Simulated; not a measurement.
```xyz
11

N    -1.4866   -0.0106   -1.6505
Si    0.1698   -0.2704   -1.1157
Si    1.2131   -0.4802   -3.2077
O    -0.0857   -0.3840   -4.2221
F     1.9232   -1.9383   -3.3096
H    -2.2380   -0.3065   -1.0328
H    -1.7153    0.9043   -2.0329
H     0.7250    0.7933   -0.2237
H     0.1680   -1.5521   -0.3590
H     2.2350    0.5015   -3.6366
H    -0.9169   -0.5563   -3.7481
```

These are results of an electronic-structure code, RKS CAM-B3LYP-D4/def2-SVP, not measurements.

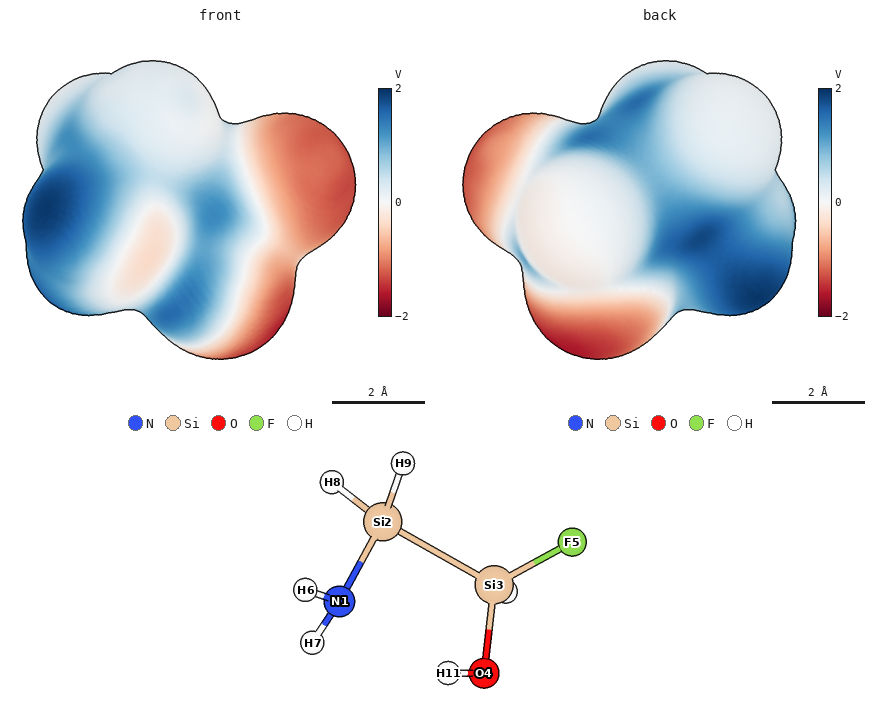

FH6NOSi2 (SMILES N[SiH2][SiH](O)F). The electrostatic potential painted on the density surface at 0.002 e/bohr³, seen from the front and from behind; the colour scale runs from red (negative) to blue (positive). The bare structure is drawn below in the same view.

Q: Where is the surface potential most negative and most positive?

A: The most negative region (about −1.6 V) lies over O4, the most positive (about +1.9 V) over H6 and H7. O4 is a likely acceptor of a hydrogen bond.

Cost: the CAM-B3LYP-D4/def2-SVP relaxation behind this (11 atoms in its input) took 54 s of wall time on 2 threads of Intel Xeon Platinum 8488C (Sapphire Rapids), with a peak memory of 0.31 GiB. The host was shared, so the time is rough. The program was a development build.
